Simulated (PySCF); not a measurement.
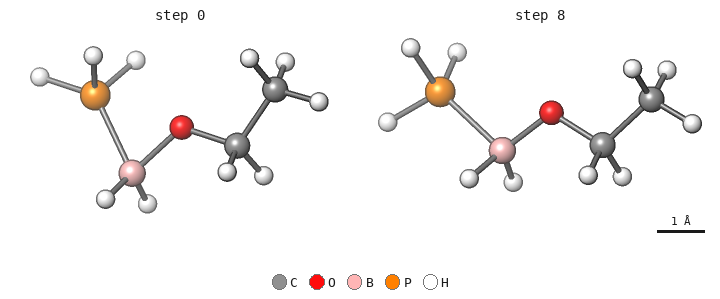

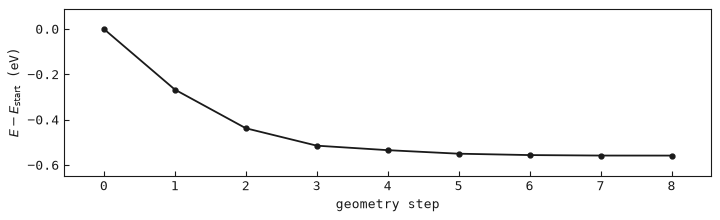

First and last geometry of a relaxation of C₂H₁₀BOP, with the history of the run. Style: ball-and-stick. Shown at a tilt.

The start comes from GFN2-xTB. Its atoms were then displaced at random by about 0.01 Å.

Computed with PySCF, PBE0-D3(BJ)/def2-SVP geometry optimisation, gas phase. 

Question: What do the curves and the structures tell?

Answer: It converged. An H atom moves most after the best rigid fit: 1.02 Å. Largest moves by element: H 1.02 Å, B 0.55 Å, C 0.45 Å, O 0.40 Å, P 0.38 Å. Some distances before and after: O–P 2.203 → 2.747 Å, B–O 1.530 → 1.426 Å, B–P 1.914 → 1.988 Å, B–H 1.178 → 1.236 Å. Among the angles between lasting bonds that change: O–B–P 78.7° → 106.0°, B–P–H 135.0° → 113.1°, P–B–H 114.2° → 99.7°. After 8 geometry steps the energy has fallen by 0.558 eV. Cost: 71 s on 1 thread of Intel(R) Xeon(R) Platinum 8259CL CPU @ 2.50GHz, with other jobs on the host.

| step | E − E(0), eV |
| --- | --- |
| 0 | 0.0000 |
| 1 | -0.2672 |
| 2 | -0.4378 |
| 3 | -0.5147 |
| 4 | -0.5345 |
| 5 | -0.5501 |
| 6 | -0.5562 |
| 7 | -0.5583 |
| 8 | -0.5584 |
